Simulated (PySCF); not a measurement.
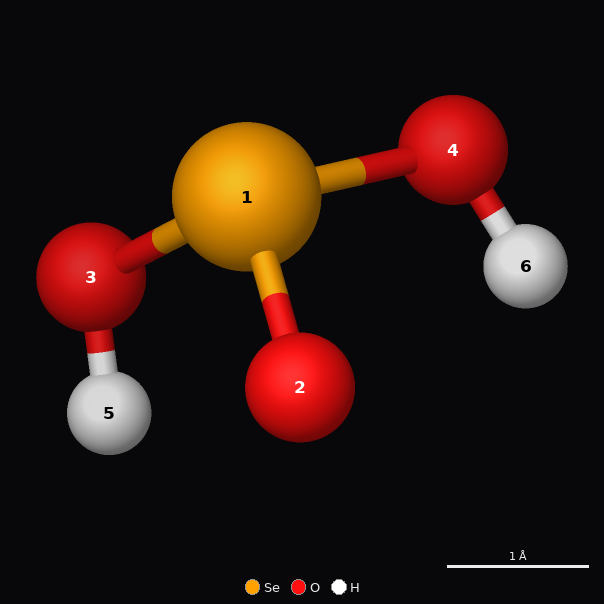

Computed geometry: B3LYP/def2-SVP optimisation.

What are the angles O2–Se1–O3, O3–Se1–O4, Se1–O3–H5?

```
    angle  degrees
O2–Se1–O3    103.5
O3–Se1–O4     99.5
Se1–O3–H5    106.7
```

Time and hardware: a run of the calculation behind this (6 atoms in its input) took 59 s of wall time on 2 threads of Arm Neoverse V1. The host was shared with other jobs.
